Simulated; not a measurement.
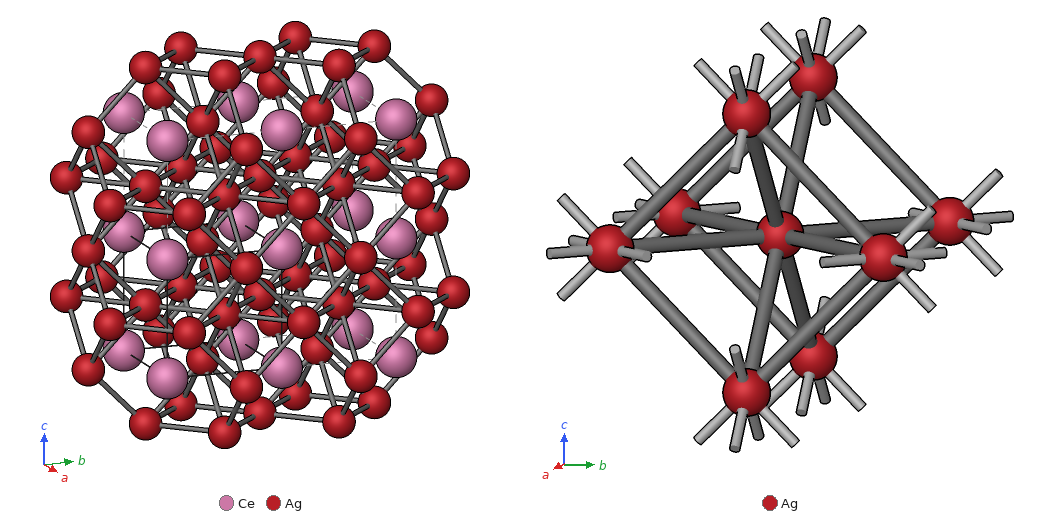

Left: the structure. Right: its underlying net. Nodes are coloured by element. Edges to nodes outside the piece are drawn as stubs.

System CeAg3 (space group Pm-3m, No. 221); source of the atomic positions: the input geometry of an electronic-structure calculation (not necessarily at equilibrium); the starting structure was generated, so it need not be a known form of this composition.

Bonds are taken as Ag–Ag below 3.5 Å; Ce is left out of the net, as the electropositive filling of the structure. The graph is simplified in the usual way: terminal and isolated atoms are pruned, two-connected atoms become edges.

The result is a uninodal 8-connected, three-periodic net: Ag is an 8-connected node. It is the reo net, known from the oxygen array of ReO3. It is a single net, without interpenetration.

| node | links | point symbol | coordination sequence |
| --- | --- | --- | --- |
| Ag | 8 | 3⁸·4⁸·5⁸·6⁴ | 8 30 68 126 180 286 |

Timing: the PBEsol single point behind this (4 atoms in its input) took 9.8 s (wall time) on 4 threads (processor not recorded). Launch command: `dft run input.yaml --threads 4 --pin off --max-ram 4096MiB --backend cpu --events-out ev --progress --plain --runs-dir out`. The program was a development build.
